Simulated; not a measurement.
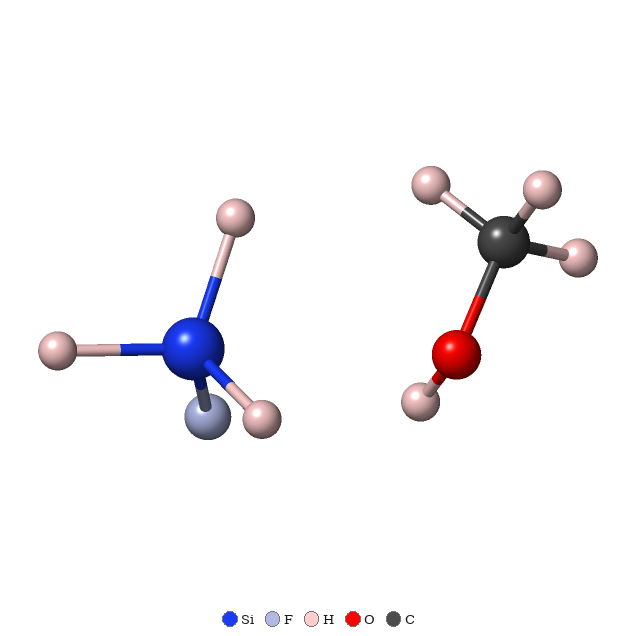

Sticks follow a distance rule. Harmonic vibrations computed with RKS PBE0-D4/def2-TZVP at a stationary point of the same level.

Question: How many imaginary frequencies does it have?

Answer: A minimum: no imaginary frequency, and the lowest mode lies at 42 cm⁻¹.

Question: How many vibrational modes are there, and where do they lie?

Answer: 27 modes: 42, 62, 88, 119, 159, 222, 419, 716, 722, 854, 942, 973, 984, 1075, 1106, 1176, 1382, 1476, 1491, 1505, 2230, 2257, 2277, 3013, 3069, 3135, 3862 cm⁻¹.

Cost: the PBE0-D4/def2-TZVP vibrational analysis behind this (11 atoms in its input) needed 74 s of wall time on 4 threads (processor not recorded). The program was a development build.
